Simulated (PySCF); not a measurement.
# Run report: C4H8Si2, excited-state calculation

The run: excited-state calculation of C4H8Si2. Method and program: TDA wB97X/pcSseg-1, vertical, gas phase, core orbitals frozen in the response (PySCF 2.14.0).

The geometry comes from this level: GFN2-xTB. It belongs to a series of runs on one base structure; here: wB97X/pcSseg-1; 1 states, TDA; damp 0.1.

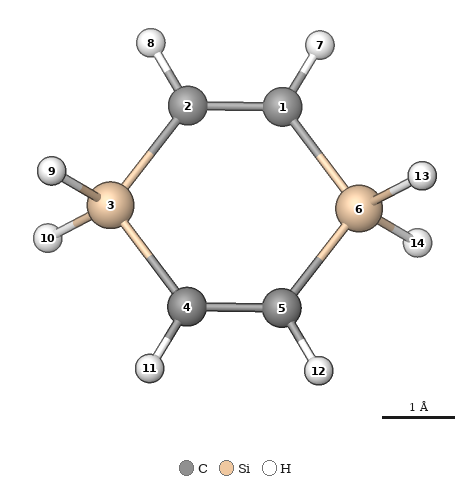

Figure 1. The input geometry (ball-and-stick view, seen at a tilt; atoms are numbered from 1 in the order of the input). Bond lengths as drawn: C–C 1.33 Å, C–H 1.09 Å, C–Si 1.88 Å and H–Si 1.47 Å.

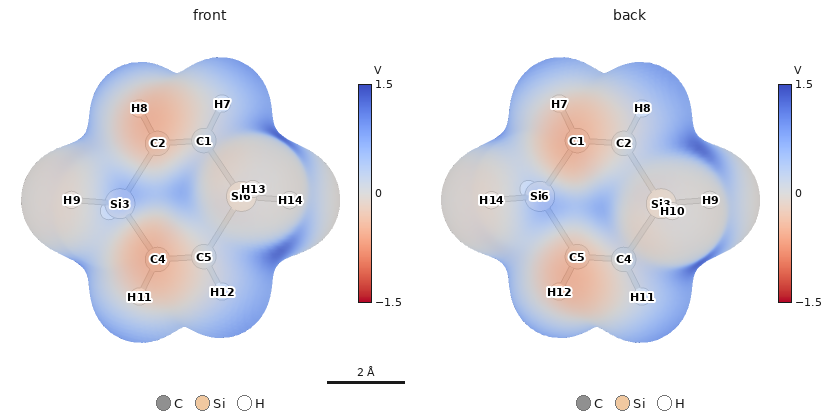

Figure 2. The molecular electrostatic potential painted on the density surface at 0.002 e/bohr³, seen at a tilt and from behind; red is negative and blue positive. Its dipole moment is zero.

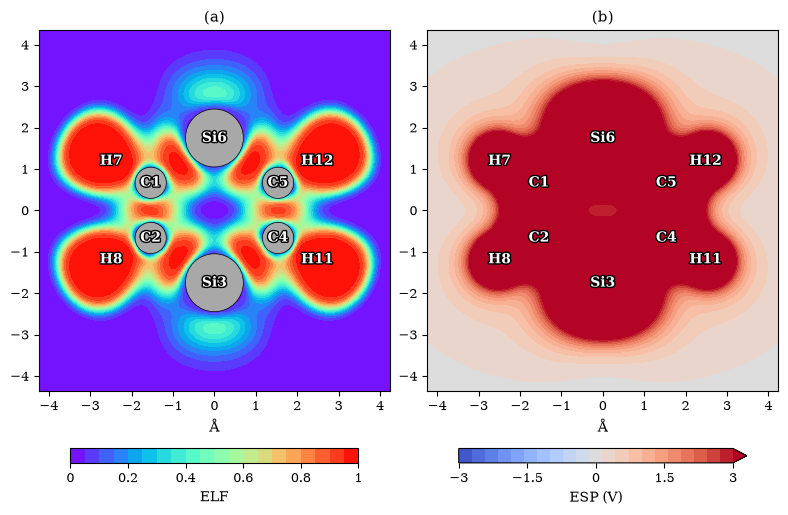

Figure 3. (a) ELF; (b) molecular electrostatic potential on the plane of atoms C2, C1 and Si6. Grey discs, where drawn, cover atomic cores. The section cuts through C, Si and H sites. C–C (1.33 Å): the ELF peaks at about 0.95 between the atoms; a multiple bond by its length, whose ELF region spreads away from the axis. C–Si (1.88 Å): the ELF peaks at about 1 between the atoms (localised, shared-pair bonding). C–H (1.09 Å): the ELF climbs to about 1 towards the hydrogen, as it does in any bond to H (a covalent bond by its length). The potential has no marked negative region in this plane.

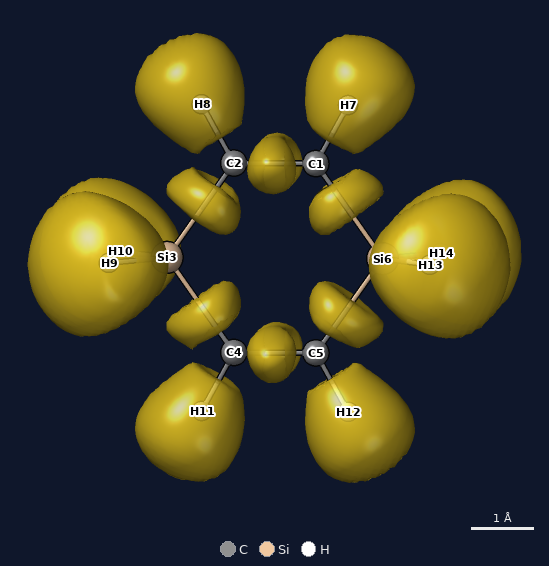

Figure 4. Isosurface of the ELF at 0.75 (yellow), seen face on. Only the valence region is drawn (cores and ρ < 0.01 e/Å³ removed). Profiles from the grid: C–C (1.33 Å): the ELF peaks at about 0.95 between the atoms (a double or triple bond).

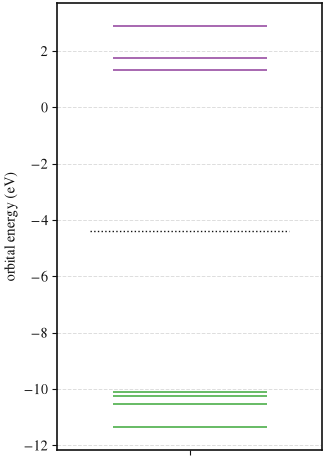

Figure 5. Orbital energies near the frontier; the dotted line parts filled from empty levels, and levels within 0.02 eV of each other stand side by side. Highest filled −10.10 eV, lowest empty 1.33 eV, 11.43 eV apart.

The input and output of the run follow.

Input file:
```
{"job": {"kind": "uv", "xc": "wB97X", "basis": "pcSseg-1", "nstates": 1, "ntriplets": 5, "tda": true, "scf": {"damp": 0.1}}, "charge": 0, "multiplicity": 1}
C     -0.095635     1.653852     0.249076
C      1.149524     1.184161     0.288842
Si     1.634172    -0.616935     0.051633
C      0.095753    -1.653741    -0.254942
C     -1.149360    -1.183799    -0.293685
Si    -1.634869     0.616721    -0.052652
H     -0.258238     2.717792     0.400132
H      1.965725     1.878376     0.471470
H      2.544906    -0.734115    -1.099737
H      2.322685    -1.104668     1.258744
H      0.258716    -2.717290    -0.409245
H     -1.965257    -1.877689    -0.478622
H     -2.328934     1.104584    -1.256804
H     -2.539866     0.732278     1.103623
```

The first line tells a small driver script what to run in PySCF; the rest is the geometry in Å.

Command:
```bash
OMP_NUM_THREADS=1 python <driver script> task.json out
```

Log:
```
damping 0.10 in the first 6 cycles
final grid: 111664 points
cycle   1  E = -736.0630041193  dE =  6.985e-01  |g| = 2.920e-01  |ddm| = 3.415e+00
cycle   2  E = -736.0885260699  dE = -2.552e-02  |g| = 1.272e-01  |ddm| = 4.449e-01
cycle   3  E = -736.0924442936  dE = -3.918e-03  |g| = 7.105e-02  |ddm| = 2.109e-01
cycle   4  E = -736.0933714643  dE = -9.272e-04  |g| = 3.889e-02  |ddm| = 9.230e-02
cycle   5  E = -736.0936441083  dE = -2.726e-04  |g| = 2.289e-02  |ddm| = 5.405e-02
cycle   6  E = -736.0937018140  dE = -5.771e-05  |g| = 1.711e-02  |ddm| = 3.204e-02
cycle   7  E = -736.0937333634  dE = -3.155e-05  |g| = 1.305e-02  |ddm| = 2.478e-02
cycle   8  E = -736.0937761753  dE = -4.281e-05  |g| = 1.625e-04  |ddm| = 1.047e-02
cycle   9  E = -736.0937761986  dE = -2.330e-08  |g| = 5.692e-05  |ddm| = 7.451e-04
cycle  10  E = -736.0937761996  dE = -1.045e-09  |g| = 6.185e-06  |ddm| = 1.202e-04
cycle  11  E = -736.0937761997  dE = -2.979e-11  |g| = 4.057e-06  |ddm| = 2.939e-05
converged SCF energy = -736.0937761997

Static polarisability (au): isotropic 86.056, principal 60.561 78.937 118.669

Singlet excitations
state   eV       nm        f      main configurations
  1   5.9262    209.2   0.00000   H-1->L 0.84, H-3->L+1 0.14

Triplet excitations (Tamm-Dancoff, eV): 4.2568 4.2780 5.4236 5.5357 7.2975
```

Summary:

- outcome: converged
- total energy: −736.093776 hartree
- HOMO: −10.10 eV
- LUMO: 1.34 eV
- dipole moment: 0.00 D
- mean polarisability: 86.06 a.u.
- lowest singlet excitation: 5.93 eV
- hardware: 1 CPU thread, shared host
- wall time: 19 s
- peak memory: 0.76 GiB

Settings chosen away from the usual ones: wB97X/pcSseg-1; 1 states, TDA; damp 0.1.

Hardware used: one thread of Intel Xeon 6975P-C. The machine was shared with other jobs.
